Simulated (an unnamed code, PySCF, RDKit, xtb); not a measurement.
# BSiNH3BrCl+: a search for the lowest isomer, part 2 of 3

Only the formula BSiNH3BrCl+ is given (charge +1). Aim: find the structure of lowest free energy at 298.15 K, then its properties.

xtb, the unnamed code and PySCF; isolated molecules. Earlier steps stand in the parts before.

## (6) Refinement at r2SCAN-D4/def2-SVP

6 candidates are relaxed at r2SCAN-D4/def2-SVP (chosen among the lowest in one piece). The first, c492a:

Input file input.yaml:

```yaml
crystal:
  periodic: [false, false, false]
  atoms:
    - {symbol: B, position_ang: [-0.257776, 3.008644, -0.591990]}
    - {symbol: Br, position_ang: [-1.359545, -1.416589, -1.765549]}
    - {symbol: Cl, position_ang: [-0.196954, 4.291771, -1.650770]}
    - {symbol: "N", position_ang: [-0.626265, 1.697011, -1.151825]}
    - {symbol: Si, position_ang: [-0.794864, 0.183691, -0.441769]}
    - {symbol: H, position_ang: [-0.030032, 3.083538, 0.549822]}
    - {symbol: H, position_ang: [-0.802505, 1.756562, -2.158336]}
    - {symbol: H, position_ang: [-0.577358, -0.021131, 0.966602]}
basis:
  gaussian: {orbitals: def2-SVP}
total_charge: 1
hamiltonian: {xc: r2scan, dispersion: d4}
scf: {lower_state_search: "off"}
relax: {f_tol: 0.003}
```

Run with:

```console
dft run input.yaml --threads 2 --pin off --max-ram 4350MiB --events-out events.jsonl --progress --plain --runs-dir runs
```

What it wrote, cut to the lines that bear on the results:

```text
Warning: RAYON_NUM_THREADS=2 ignored (pool sized by the plan → 2); use --threads N
[...]
Functional definition: r2SCAN
  name "r2SCAN"
[...]
1236 factors; their error is unknown
[...]
mean field -92637.81731738 eV, -3404.3769942460 hartree, gradient 4.8e-6 eV, S^2 0.000000; 0 other end points of the search recorded, 0 dependent functions left out
[...]
reference -92637.81732628 eV, -3404.3769945729 hartree; 40, 40 occupied and 71, 71 virtual orbitals, 1236 factors
[...]
Atom 4 at    -0.798870     0.233993    -0.512733 Å, force     0.000109     0.000843    -0.000625 eV/Å
Atom 5 at    -0.066119     2.872080     0.589360 Å, force    -0.000233     0.000091    -0.000811 eV/Å
Atom 6 at    -0.823177     1.774935    -2.304213 Å, force    -0.000004    -0.000329     0.000546 eV/Å
Atom 7 at    -0.539815     0.186382     0.933510 Å, force     0.000006    -0.000067     0.000038 eV/Å
Dipole moment:     0.017109    -0.221389     0.330332 e Å
Checks for a lower state left out: stability, starts, cluster_reference, orbital_swaps, neighbouring_geometries, increment
```

It took 15 s on 2 threads of Intel Xeon 6975P-C (Granite Rapids), shared host.

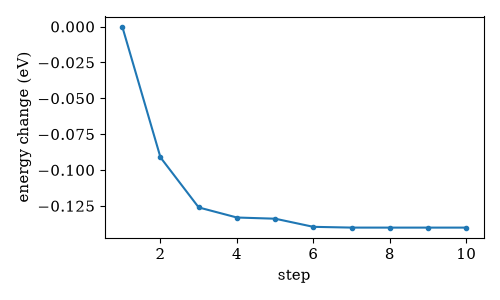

Energy along the run, all evaluated steps.

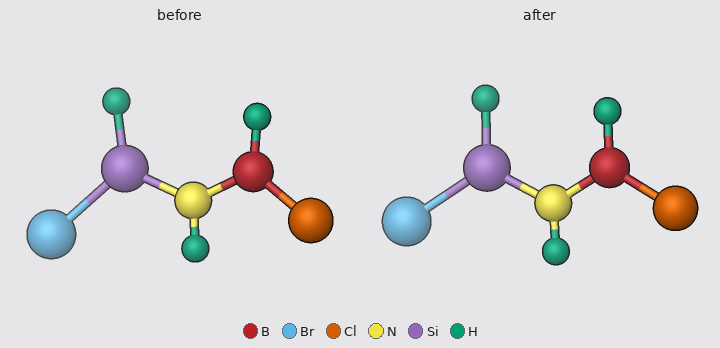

Before and after, at one scale.

After the run. Bond lengths: B1–Cl3 1.719 Å, B1–N4 1.466 Å, Br2–Si5 2.122 Å, N4–Si5 1.672 Å, B1–H6 1.200 Å, N4–H7 1.026 Å, Si5–H8 1.470 Å. Angles: Cl3–B1–N4 118.8°, B1–N4–Si5 122.4°, Br2–Si5–N4 120.9°, Cl3–B1–H6 122.9°, N4–B1–H6 118.3°, B1–N4–H7 117.3°, Si5–N4–H7 120.4°, Br2–Si5–H8 120.8°, N4–Si5–H8 118.2°.

## (7) Ranking at r2SCAN-D4/def2-SVP

```
 label     spin  r2SCAN-D4/def2-SVP (kcal/mol)  r2SCAN-D4/def2-SVP, relaxed (kcal/mol)   time
 c492a  singlet                            0.0                                     0.0   15 s
 c492b  singlet                            1.0                                     0.8   13 s
 c982a  singlet                            0.2                                     1.0   15 s
 c982b  singlet                            1.9                                     2.3   14 s
 c425b  singlet                            2.4                                     2.9   23 s
c876ar  singlet                            3.1                                     6.3  2.6 s
```

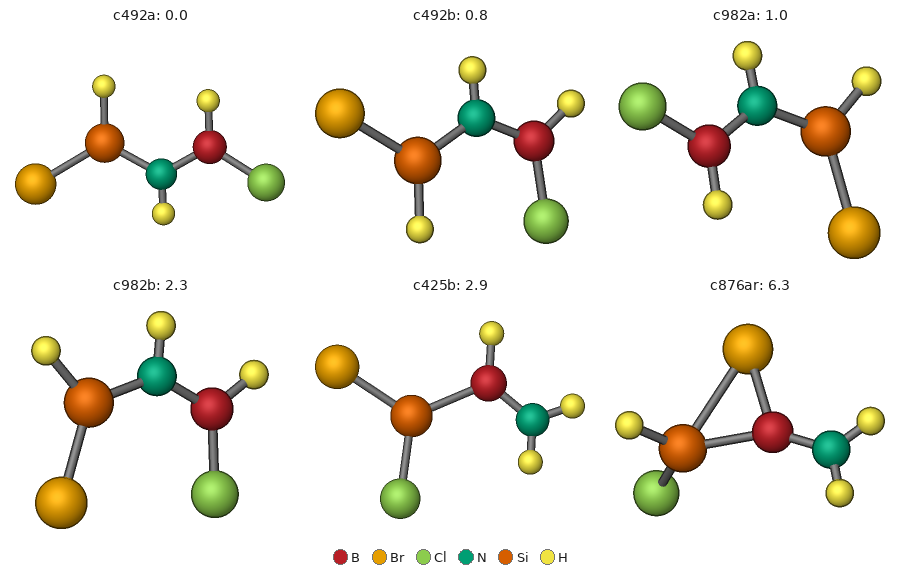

The relaxed structures, with energies at r2SCAN-D4/def2-SVP in kcal/mol.

## (8) Harmonic analysis of the finalists

The lowest few in one piece go on as finalists (c425b, c876ar drop out). Harmonic vibrations at r2SCAN-D4/def2-SVP test each finalist and give the zero-point energy and the thermal terms. The first, c492a:

Input file input.yaml:

```yaml
crystal:
  periodic: [false, false, false]
  atoms:
    - {symbol: B, position_ang: [-0.273144, 2.933570, -0.590851]}
    - {symbol: Br, position_ang: [-1.347335, -1.517855, -1.577806]}
    - {symbol: Cl, position_ang: [-0.146872, 4.396300, -1.485720]}
    - {symbol: N, position_ang: [-0.649968, 1.704093, -1.295364]}
    - {symbol: Si, position_ang: [-0.798870, 0.233993, -0.512733]}
    - {symbol: H, position_ang: [-0.066119, 2.872080, 0.589360]}
    - {symbol: H, position_ang: [-0.823177, 1.774935, -2.304213]}
    - {symbol: H, position_ang: [-0.539815, 0.186382, 0.933510]}
basis:
  gaussian:
    orbitals: def2-SVP
phonons: {}
hamiltonian:
  xc: {name: r2SCAN}
  dispersion: d4
scf:
  lower_state_search: "off"
magnetization:
  spin_polarized: false
total_charge: 1
```

Run with:

```console
dft run input.yaml --threads 2 --pin off --max-ram 4350MiB --events-out events.jsonl --progress --plain --runs-dir runs
```

What it wrote, cut to the lines that bear on the results:

```text
Warning: RAYON_NUM_THREADS=2 ignored (pool sized by the plan → 2); use --threads N
[... 2 set-up lines as earlier in the session ...]
[...]
1236 factors; their error is unknown
[...]
mean field -92637.95761066 eV, -3404.3821499288 hartree, gradient 2.9e-6 eV, S^2 0.000000; 0 other end points of the search recorded, 0 dependent functions left out
[...]
reference -92637.95761969 eV, -3404.3821502607 hartree; 40, 40 occupied and 71, 71 virtual orbitals, 1236 factors
[...]
Atom 6 at    -0.823177     1.774935    -2.304213 Å, force    -0.000005    -0.000328     0.000542 eV/Å
Atom 7 at    -0.539815     0.186382     0.933510 Å, force     0.000007    -0.000068     0.000042 eV/Å
Dipole moment:     0.017109    -0.221388     0.330332 e Å
Vibrations: 87.42 87.80 160.48 218.68 307.21 517.01 528.72 767.35 780.30 856.25 874.75 969.09 1079.69 1111.50 1312.04 2353.20 2690.07 3501.19 cm⁻¹, zero-point energy 1.128425 eV
Checks for a lower state left out: stability, starts, cluster_reference, orbital_swaps, neighbouring_geometries, increment
```

Run time: 50 s. Hardware: 2 threads of Intel Xeon 6975P-C (Granite Rapids), shared host.

## (9) Thermal terms of the finalists

At 298.15 K and 1 atm, ideal gas, rigid rotor and harmonic oscillator:

```
label              SMILES     spin  point group  lowest mode (cm⁻¹)  zero-point (kcal/mol)  G − E (kcal/mol)
c492a  ClB/[NH+]=[SiH]/Br  singlet           Cs                  87                   26.0               5.2
c492b  ClB/[NH+]=[SiH]/Br  singlet           Cs                  56                   25.9               5.0
c982a  ClB/[NH+]=[SiH]\Br  singlet           Cs                  84                   26.0               5.2
c982b  ClB/[NH+]=[SiH]\Br  singlet           Cs                  64                   26.0               5.2
```

## (10) The final energy

Each finalist gets a single point at CCSD(T)/def2-SVP + MP2/def2-TZVPP - MP2/def2-SVP.

c492a, CCSD(T)/def2-SVP:

Input file input.yaml:

```yaml
crystal:
  periodic: [false, false, false]
  atoms:
    - symbol: B
      position_ang: [-0.273144, 2.933570, -0.590851]
    - symbol: Br
      position_ang: [-1.347335, -1.517855, -1.577806]
    - symbol: Cl
      position_ang: [-0.146872, 4.396300, -1.485720]
    - symbol: N
      position_ang: [-0.649968, 1.704093, -1.295364]
    - symbol: Si
      position_ang: [-0.798870, 0.233993, -0.512733]
    - symbol: H
      position_ang: [-0.066119, 2.872080, 0.589360]
    - symbol: H
      position_ang: [-0.823177, 1.774935, -2.304213]
    - symbol: H
      position_ang: [-0.539815, 0.186382, 0.933510]
basis:
  gaussian:
    orbitals: def2-SVP
total_charge: 1
correlation:
  method: ccsd_t
  frozen_orbitals: {B: 1, Br: 9, Si: 5, H: 0, Cl: 5, "N": 1}
```

Run with:

```console
dft run input.yaml --threads 2 --pin off --max-ram 4350MiB --events-out events.jsonl --progress --plain --runs-dir runs
```

What it wrote, cut to the lines that bear on the results:

```text
Warning: RAYON_NUM_THREADS=2 ignored (pool sized by the plan → 2); use --threads N
Functional definition: HF
  name "HF"
[...]
1074 factors; integrals over basis functions are off by at most 1.1e-3 eV
[...]
mean field -92545.70751057 eV, -3400.9920212797 hartree, gradient 8.9e-6 eV, S^2 0.000000; 0 other end points of the search recorded, 0 dependent functions left out
21 core orbitals not correlated: weight in the atoms' cores, before any rotation towards them, 1.000 or more for the frozen orbitals, at most 0.000 for the correlated occupied ones
reference -92545.70751057 eV, -3400.9920212797 hartree; 19, 19 occupied and 71, 71 virtual orbitals, 1074 factors
second order -18.70863882 eV of doubles, -0.00000000 eV of singles
cycle   1  -19.18857153 eV  change   -4.8e-1 eV  update   1.0e-1
[...]
cycle  10  -19.73864488 eV  change   -7.9e-7 eV  update   2.1e-5
perturbative correction -0.56783652 eV, -0.0208676074 hartree
Total energy: -92566.01399197 eV, -3401.7382707072 hartree
```

Wall time 6.6 s (2 threads of Intel Xeon 6975P-C (Granite Rapids), shared host).

## (11) c492a at MP2/def2-TZVPP

Input file input.yaml:

```yaml
basis:
  gaussian:
    orbitals: def2-TZVPP
crystal:
  periodic: [false, false, false]
  atoms:
    - {symbol: B, position_ang: [-0.273144, 2.933570, -0.590851]}
    - {symbol: Br, position_ang: [-1.347335, -1.517855, -1.577806]}
    - {symbol: Cl, position_ang: [-0.146872, 4.396300, -1.485720]}
    - {symbol: "N", position_ang: [-0.649968, 1.704093, -1.295364]}
    - {symbol: Si, position_ang: [-0.798870, 0.233993, -0.512733]}
    - {symbol: H, position_ang: [-0.066119, 2.872080, 0.589360]}
    - {symbol: H, position_ang: [-0.823177, 1.774935, -2.304213]}
    - {symbol: H, position_ang: [-0.539815, 0.186382, 0.933510]}
total_charge: 1
correlation:
  method: mp2
  frozen_orbitals: {B: 1, Br: 9, Si: 5, H: 0, Cl: 5, "N": 1}
```

Run with:

```console
dft run input.yaml --threads 2 --pin off --max-ram 4350MiB --events-out events.jsonl --progress --plain --runs-dir runs
```

What it wrote, cut to the lines that bear on the results:

```text
Warning: RAYON_NUM_THREADS=2 ignored (pool sized by the plan → 2); use --threads N
[... 2 set-up lines as earlier in the session ...]
[...]
1441 factors; integrals over basis functions are off by at most 1.4e-3 eV
[...]
mean field -92564.00650345 eV, -3401.6644968648 hartree, gradient 5.4e-6 eV, S^2 0.000000; 0 other end points of the search recorded, 0 dependent functions left out
21 core orbitals not correlated: weight in the atoms' cores, before any rotation towards them, 1.000 or more for the frozen orbitals, at most 0.000 for the correlated occupied ones
reference -92564.00650345 eV, -3401.6644968648 hartree; 19, 19 occupied and 196, 196 virtual orbitals, 1441 factors
second order -23.35652855 eV of doubles, -0.00000000 eV of singles
Total energy: -92587.36303200 eV, -3402.5228334574 hartree
```

Run time: 3.9 s. Hardware: 2 threads of Intel Xeon 6975P-C (Granite Rapids), shared host.

## (12) c492b at CCSD(T)/def2-SVP

Input file input.yaml:

```yaml
basis:
  gaussian:
    orbitals: def2-SVP
crystal:
  periodic: [false, false, false]
  atoms:
    - {symbol: B, position_ang: [0.475330, -1.307328, -0.020627]}
    - {symbol: Br, position_ang: [0.277131, 3.026633, 1.791343]}
    - {symbol: Cl, position_ang: [-1.092263, -2.015195, 0.205256]}
    - {symbol: N, position_ang: [0.714119, 0.061231, 0.453334]}
    - {symbol: Si, position_ang: [-0.368633, 1.085396, 1.219740]}
    - {symbol: H, position_ang: [1.371843, -1.894067, -0.549753]}
    - {symbol: H, position_ang: [1.661945, 0.414644, 0.286435]}
    - {symbol: H, position_ang: [-1.745310, 0.657929, 1.497206]}
total_charge: 1
magnetization:
  spin_polarized: false
  initial_magnetization: 0
correlation:
  method: ccsd_t
  frozen_orbitals: {B: 1, Br: 9, Si: 5, H: 0, Cl: 5, "N": 1}
```

Run with:

```console
dft run input.yaml --threads 2 --pin off --max-ram 4350MiB --events-out events.jsonl --progress --plain --runs-dir runs
```

What it wrote, cut to the lines that bear on the results:

```text
Warning: RAYON_NUM_THREADS=2 ignored (pool sized by the plan → 2); use --threads N
[... 2 set-up lines as earlier in the session ...]
[...]
1075 factors; integrals over basis functions are off by at most 1.0e-3 eV
[...]
mean field -92545.70785128 eV, -3400.9920338007 hartree, gradient 8.4e-6 eV, S^2 0.000000; 0 other end points of the search recorded, 0 dependent functions left out
21 core orbitals not correlated: weight in the atoms' cores, before any rotation towards them, 1.000 or more for the frozen orbitals, at most 0.000 for the correlated occupied ones
reference -92545.70785128 eV, -3400.9920338007 hartree; 19, 19 occupied and 71, 71 virtual orbitals, 1075 factors
second order -18.66988387 eV of doubles, -0.00000000 eV of singles
cycle   1  -19.15936447 eV  change   -4.9e-1 eV  update   1.0e-1
[...]
cycle  10  -19.70501048 eV  change    2.7e-5 eV  update   1.9e-5
perturbative correction -0.56236905 eV, -0.0206666814 hartree
Total energy: -92565.97523082 eV, -3401.7368462609 hartree
```

It took 6.3 s on 2 threads of Intel Xeon 6975P-C (Granite Rapids), shared host.

## (13) Free energies and the winner

Energies in kcal/mol from c492a; G adds the thermal terms to the CCSD(T)/def2-SVP + MP2/def2-TZVPP - MP2/def2-SVP energy. The columns left of the relaxed level are at the tight-binding geometries.

| label | SMILES | spin | GFN2-xTB | HF/STO-3G | r2SCAN-D4/def2-SVP | r2SCAN-D4/def2-SVP, relaxed | HF/def2-SVP | MP2/def2-SVP | CCSD(T)/def2-SVP + MP2/def2-TZVPP - MP2/def2-SVP | G | share at equilibrium | T1 |
| --- | --- | --- | --- | --- | --- | --- | --- | --- | --- | --- | --- | --- |
| c492a | ClB/[NH+]=[SiH]/Br | singlet | 0.0 | 0.0 | 0.0 | 0.0 | 0.0 | 0.0 | 0.0 | 0.0 | 58.0 % | 0.013 |
| c492b | ClB/[NH+]=[SiH]/Br | singlet | -1.7 | -0.5 | 1.0 | 0.8 | 0.0 | 0.9 | 0.6 | 0.5 | 26.9 % | 0.013 |
| c982a | ClB/[NH+]=[SiH]\Br | singlet | 0.1 | 0.2 | 0.2 | 1.0 | 0.9 | 1.0 | 0.9 | 0.9 | 13.4 % | 0.013 |
| c982b | ClB/[NH+]=[SiH]\Br | singlet | 0.4 | 1.1 | 1.9 | 2.3 | 2.3 | 2.4 | 2.1 | 2.1 | 1.7 % | 0.013 |

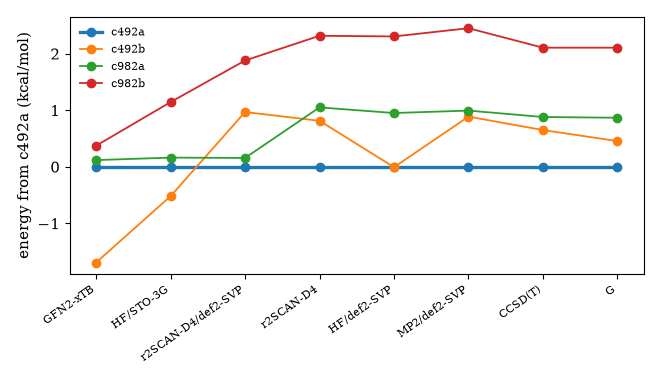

The finalists at each level, measured from c492a.

Lowest found: c492a, `ClB/[NH+]=[SiH]/Br`, a singlet of point group Cs. Bond lengths: B1–Cl3 1.719 Å, B1–N4 1.466 Å, Br2–Si5 2.122 Å, N4–Si5 1.672 Å, B1–H6 1.200 Å, N4–H7 1.026 Å, Si5–H8 1.470 Å. Angles: Cl3–B1–N4 118.8°, B1–N4–Si5 122.4°, Br2–Si5–N4 120.9°, Cl3–B1–H6 122.9°, N4–B1–H6 118.3°, B1–N4–H7 117.3°, Si5–N4–H7 120.4°, Br2–Si5–H8 120.8°, N4–Si5–H8 118.2°.

```xyz
8

B    -0.2731    2.9336   -0.5909
Br   -1.3473   -1.5179   -1.5778
Cl   -0.1469    4.3963   -1.4857
N    -0.6500    1.7041   -1.2954
Si   -0.7989    0.2340   -0.5127
H    -0.0661    2.8721    0.5894
H    -0.8232    1.7749   -2.3042
H    -0.5398    0.1864    0.9335
```

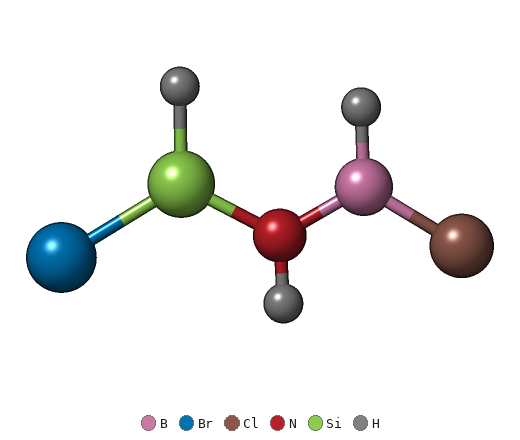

The lowest structure found, seen from a chosen angle (boron pink, bromine blue, chlorine brown, nitrogen red, silicon green, hydrogen grey).

[end of part 2 of 3]
